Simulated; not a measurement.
## Electronic structure of C2H6AlFO in real space

```yaml
atoms:
  - { symbol: C, position_ang: [-0.8997, 0.1867, -1.2208] }
  - { symbol: C, position_ang: [-0.5583, 0.7115, 0.1739] }
  - { symbol: Al, position_ang: [0.8638, -0.2284, 1.1006] }
  - { symbol: O, position_ang: [1.6565, -1.5324, 0.3752] }
  - { symbol: F, position_ang: [1.3276, 0.2315, 2.6204] }
  - { symbol: H, position_ang: [-1.2186, -0.8577, -1.1925] }
  - { symbol: H, position_ang: [-1.7064, 0.7635, -1.6823] }
  - { symbol: H, position_ang: [-0.0389, 0.2328, -1.8916] }
  - { symbol: H, position_ang: [-1.4442, 0.6909, 0.8206] }
  - { symbol: H, position_ang: [-0.2784, 1.7713, 0.1284] }
  - { symbol: H, position_ang: [2.3621, -2.0266, 0.7888] }
```

Geometry: PBE0-D4/def2-TZVP.

Theory: RKS PBE0-D4/def2-TZVPP.

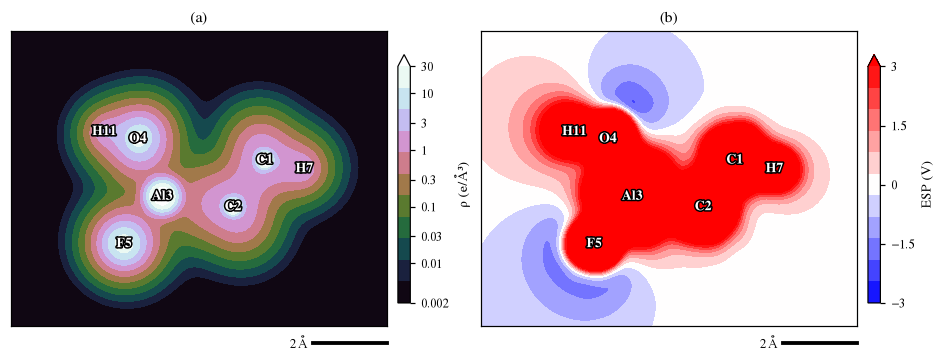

Figure 1. (a) total electron density; (b) molecular electrostatic potential on the plane of atoms C2, Al3 and O4.

### What does the map show?

Atoms in the plane: C, Al, O, F and H.
C–C (1.53 Å): ρ at the midpoint is about 1.6 e/Å³.
Al–F (1.65 Å): ρ at the midpoint is about 0.89 e/Å³.
Al–O (1.69 Å): ρ is about 0.93 e/Å³ halfway.
C–Al (1.94 Å): the density is about 0.75 e/Å³ at the midpoint.
O–H (0.96 Å): the density is about 3.8 e/Å³ at the midpoint.
In this plane, outside the dense part of the molecule, the potential is most negative (−1.9 V) near O4.

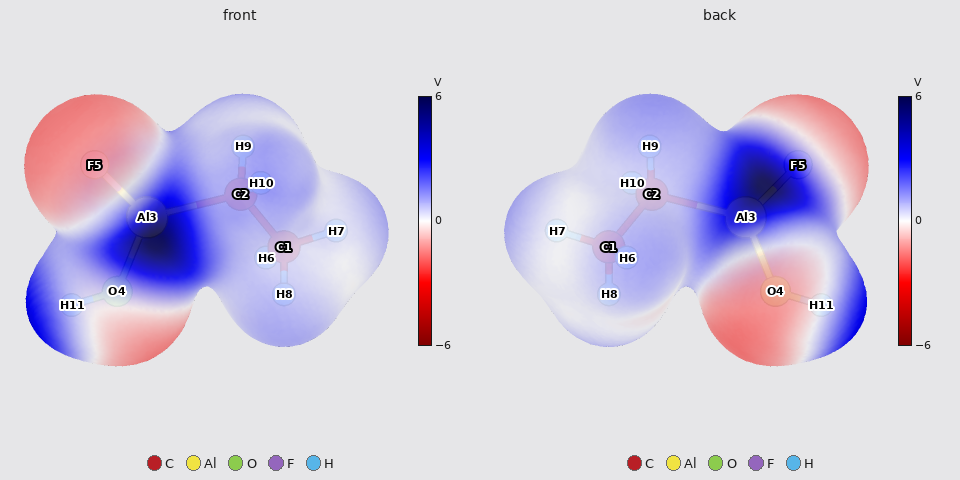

Figure 2. The molecular electrostatic potential painted on the density surface at 0.004 e/bohr³, seen from the front and from behind; red is negative and blue positive.

### Describe the electrostatic potential map.

The most negative region (about −1.6 V) lies over O4, the most positive (about +5.8 V) over Al3. O4 is a likely acceptor of a hydrogen bond.

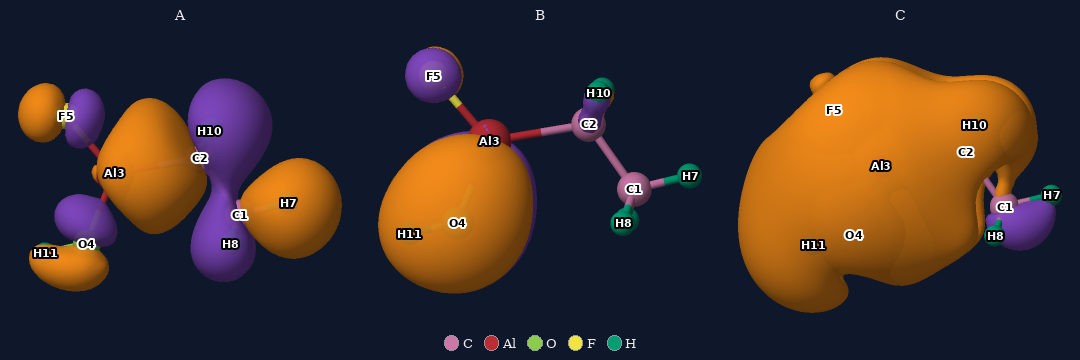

Figure 3. Three frontier orbitals at ±0.05 Å⁻³ᐟ² (orange and purple are the two phases), in no order.

### Which picture is the HOMO−1, the HOMO and the LUMO?

B is the HOMO−1 (−9.33 eV). By Hirshfeld shares it lies mainly on O4 (about 80 %); largely a lone pair of O4. A is the HOMO (−8.15 eV). Its weight (Hirshfeld) is mainly on C2 (about 40 %), Al3 (about 20 %), C1 (about 10 %) and H7 (about 10 %). C is the LUMO (−0.26 eV). It lies mainly on Al3 (about 55 %), C2 (about 10 %), O4 (about 10 %), H11 (about 10 %) and F5 (about 5 %).

### What is the HOMO–LUMO gap?

7.89 eV between the orbital energies.

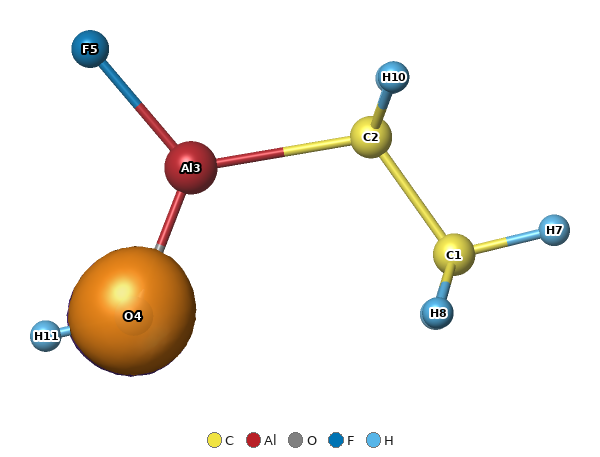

Figure 4. The HOMO−1 at ±0.3 Å⁻³ᐟ² (orange and purple are the two phases), seen across its widest extent.

### What is the character of this orbital?

Its weight (Hirshfeld) is mainly on O4 (about 80 %); largely a lone pair of O4. Its energy is −9.33 eV.

Time and hardware: a run of the PBE0-D4/def2-TZVPP single point behind this (11 atoms in its input) took 2 s of wall time on 4 threads of Arm Neoverse V2. Command: `dft run in.yaml --threads 4 --pin off --events-out ev --progress --plain --max-ram 10444MiB`. The host was shared with other jobs. The program was a development build.
